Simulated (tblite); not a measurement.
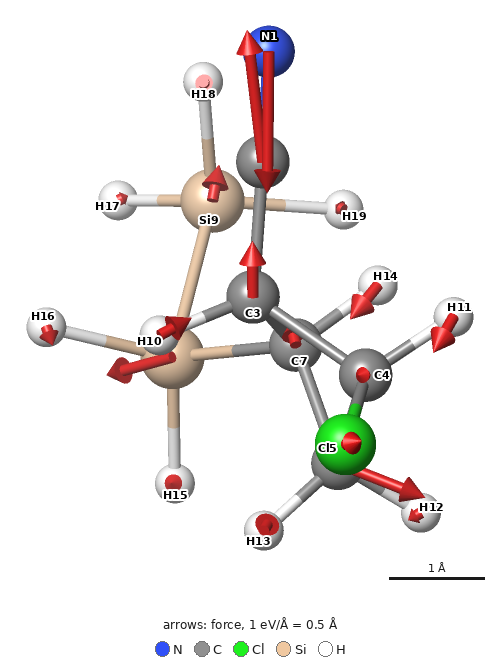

Starting geometry of C$_{5}$H$_{10}$ClNSi$_{2}$ with the computed forces as red arrows. A ball-and-stick model, seen from a free direction.

These are results of GFN2-xTB geometry optimisation, gas phase (tblite 0.8.0), not measurements. 

What follows when this structure is relaxed?

It isn't relaxed: the largest force vector, on the N atom, is 3.02 eV/Å. The final displacements have little in common with the starting forces (cosine between the two patterns 0.08). The Cl atom moves most after the best rigid fit: 1.33 Å. By element the largest moves are Cl 1.33 Å, H 1.24 Å, N 1.22 Å, C 0.79 Å, Si 0.56 Å. Some distances before and after: C–Si 1.838 → 1.910 Å, Si–Si 2.254 → 2.315 Å, C–C 1.501 → 1.541 Å, C–H 1.127 → 1.092 Å. Among the angles between lasting bonds that change: Si–Si–H 105.4° → 114.9°, Cl–C–H 115.4° → 107.1°, Si–Si–H 104.8° → 111.7°. Among other motions, torsion angles change about C–Si by about 45°, Si–Si by about 25°, C–C by about 20°. Over 143 geometry steps the energy falls by 68.1 kJ/mol. The run took 1.6 s on 1 thread of Arm Neoverse V1, on a shared host.
